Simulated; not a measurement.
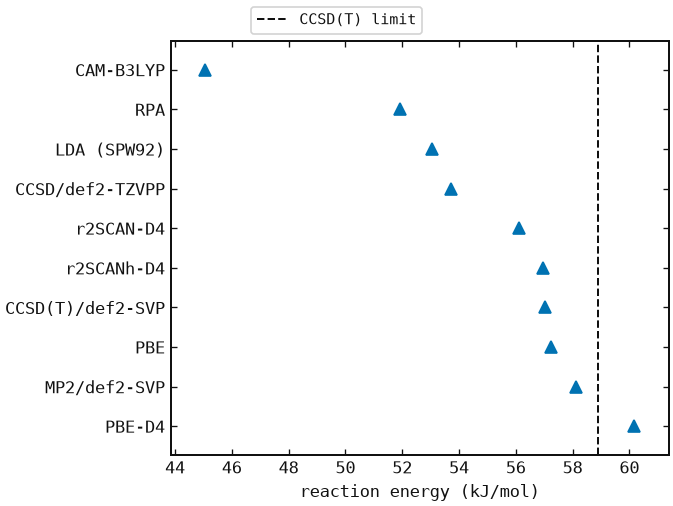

Electronic reaction energy of CH₉AlSiSn ([CH3][SnH]([AlH2])[SiH3]) + CH₃F (CF) → CH₅FSi (FC[SiH3]) + CH₇AlSn ([CH3][SnH2][AlH2]) (SMILES in brackets) at several levels (functionals in def2-TZVPP unless a basis is named), isolated molecules at PBE0-D4 triple-zeta geometries, minima by their frequencies, no zero-point or thermal terms. The line is frozen-core CCSD(T) at the basis limit (MP2 extrapolated from triple and quadruple zeta, plus CCSD(T) less MP2 in a smaller set). RPA holds a correlation term that converges slowly with the basis, so part of the distance to the limit is basis error. No dispersion term is added to CAM-B3LYP and PBE. The distance of CCSD/def2-TZVPP, CCSD(T)/def2-SVP and MP2/def2-SVP to the limit includes basis error. Core potentials past Kr.

Question: What do zero-point energy and temperature add?

Answer: Zero-point change −8.3 kJ/mol; at 298.15 K and 1 bar the CCSD(T) limit plus thermal terms gives an enthalpy of reaction of 47.9 and a free energy of 48.0 kJ/mol (harmonic PBE0-D4 modes, ideal gas).

Question: Give the values.

Answer:
```tsv
level	kJ/mol	less CCSD(T) limit
CAM-B3LYP	45.1	−13.8
RPA	51.9	−7.0
LDA (SPW92)	53.0	−5.9
CCSD/def2-TZVPP	53.7	−5.2
r2SCAN-D4	56.1	−2.8
r2SCANh-D4	57.0	−1.9
CCSD(T)/def2-SVP	57.0	−1.9
PBE	57.3	−1.6
MP2/def2-SVP	58.1	−0.8
PBE-D4	60.2	1.3
CCSD(T) limit	58.9	0.0
```

Known limits of this run: outer-core shells are correlated without core-valence functions, which makes the correlated values less sure; spin-orbit coupling is left out, and with Sn it can shift these values.
